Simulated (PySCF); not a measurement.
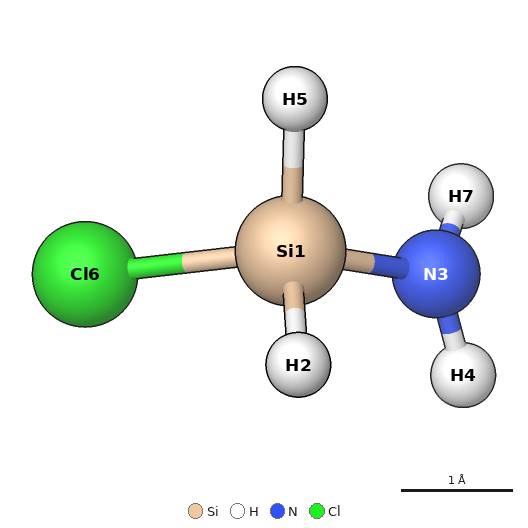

Orthographic view with a scale bar. The computed structure is the end point of a PBE0-D4/def2-TZVP optimisation. No frequency run is at hand to confirm it as a minimum.

Reconstruct the coordinates (Å) as seen: x to the right, y up, z towards the viewer, origin at the mean of the atomic positions.

```xyz
7
ClH4NSi
Si  -0.38   0.10   0.49
H   -0.31  -0.93   1.55
N    0.94  -0.11  -0.56
H    1.18  -1.03  -0.89
H   -0.34   1.48   1.02
Cl  -2.25  -0.11  -0.38
H    1.16   0.60  -1.24
```

Run time: the PBE0-D4/def2-TZVP run behind this (7 atoms in its input) took 2.3 min of wall time on 4 threads of Arm Neoverse V2. The host was shared with other jobs.
